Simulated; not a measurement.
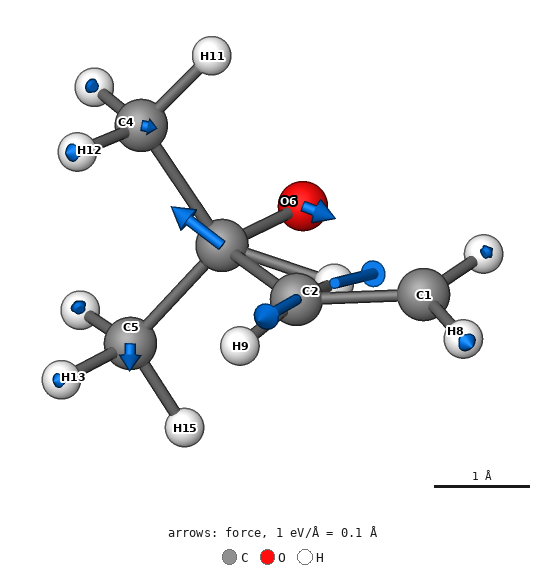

Starting geometry of C$_{5}$H$_{10}$O with the computed forces as blue arrows. Style: ball-and-stick. Shown at a tilt.

The run was meant to prepare an end point of a later path (hydrogen shift) calculation, from a guessed geometry; whether the relaxed structure still is that end point isn't judged here.

The calculation used an electronic-structure code, RKS PBE/STO-3G. Set-up: no spin polarisation; force threshold 0.02 eV/Å; at most 50 steps.

Is this structure relaxed? If not, where do the atoms go?

Answer. It isn't relaxed: the largest force vector, on an H atom, is 12.78 eV/Å. The final displacements follow the starting forces only in part (cosine between the two patterns 0.69). An H atom moves most after the best rigid fit: 1.39 Å. By element the largest moves are H 1.39 Å, C 0.18 Å, O 0.17 Å. Some distances before and after: C–H 1.090 → 2.630 Å, C–H 1.529 → 2.801 Å, C–H 1.260 → 1.954 Å, H–O 1.485 → 1.039 Å. New bonds form: H–O (1.49 → 1.04 Å). Bonds break: C–H (1.09 → 2.63 Å). Among the angles between lasting bonds that change: C–C–H 115.4° → 121.1°, C–C–H 115.7° → 110.5°, C–C–H 105.5° → 109.9°. The energy falls by 8.144 eV in 14 accepted moves (16 points after the start). The largest force component goes from 10 to 0.0059 eV/Å. The line search rejected the trial steps at points 8, 15 of the run, counted from 0.

Limits of the set-up: STO-3G is a minimal basis, so the numbers are rough.

The PBE/STO-3G relaxation behind this (16 atoms in its input) needed 66 s of wall time on one thread of Arm Neoverse V1, with a peak memory of 0.11 GiB. The command was `dft run input.yaml --threads 1 --pin off --max-ram 2048MiB --backend cpu --events-out ev --progress --plain --runs-dir out`. The host was shared with other jobs. The program was a development build.
